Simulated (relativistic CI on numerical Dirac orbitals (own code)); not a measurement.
Relativistic CI calculation for Fe³⁺

Fe³⁺. Computed at this level: Dirac-Coulomb-Breit CI, KLI orbitals optimised for each configuration, model QED (radiative potential, 1s self-energy scaled to tabulated hydrogen-like ionisation energies), valence Slater integrals scaled by 0.75, one configuration in a parametric crystal field (relativistic CI on numerical Dirac orbitals, in-house).

## Input file
```
atom Fe  Z=26  charge=3  electrons=23
nucleus A=56  rms_radius_fm=3.7377
hamiltonian dirac-coulomb  breit=on  qed=on  c_scale=1
orbitals kli  potential=per-configuration
slater_scale 0.75
correlation none
mixing on
configurations
  [Ar] 3d5
end
crystal_field Td 10Dq=-17950
```

The program writes its results to a structured record and prints no log; tables and figures of this report are taken from that record.

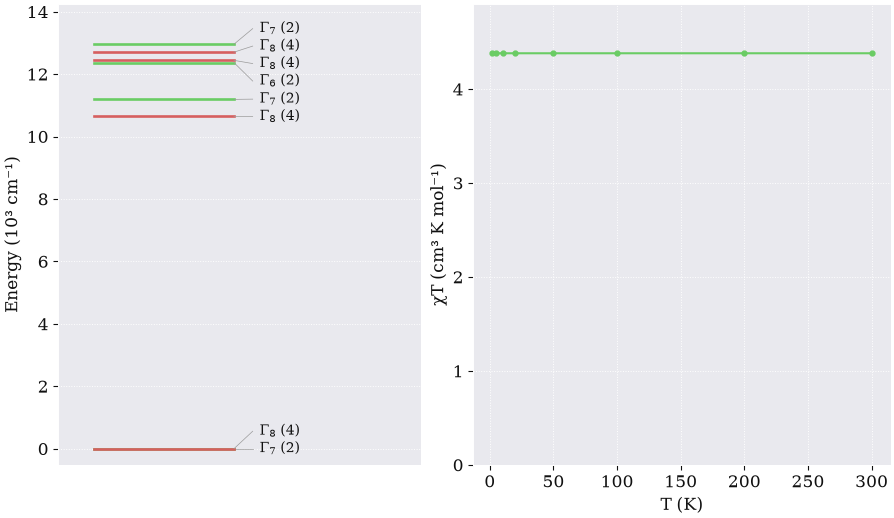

**Figure 1.** Fe³⁺ (3d⁵) in a field of Td symmetry with 10Dq = −17,950 cm⁻¹. Labels give the double-group representation and, in brackets, the degeneracy; the lowest 8 of 84 levels are drawn. One open-shell configuration in a parametric field without covalency; powder susceptibility by Van Vleck's formula. The ground level is Γ₇, a Kramers doublet, with total spin S = 2.50 (from expectation values); its principal g values, for an effective spin of 1/2, are 3.33, 3.33 and 3.33. The next level lies at 0.055 cm⁻¹ (Γ₈). The field lowers the ground state by 14 cm⁻¹ against the free ion. χT is 4.38 cm³ K mol⁻¹ at 2 K, 4.38 at 50 K and 4.38 at 300 K, an effective moment of 5.92 μB at room temperature.

## Summary

```tsv
quantity	value
outcome	converged
levels computed	84
hardware	1 CPU thread, shared host
```
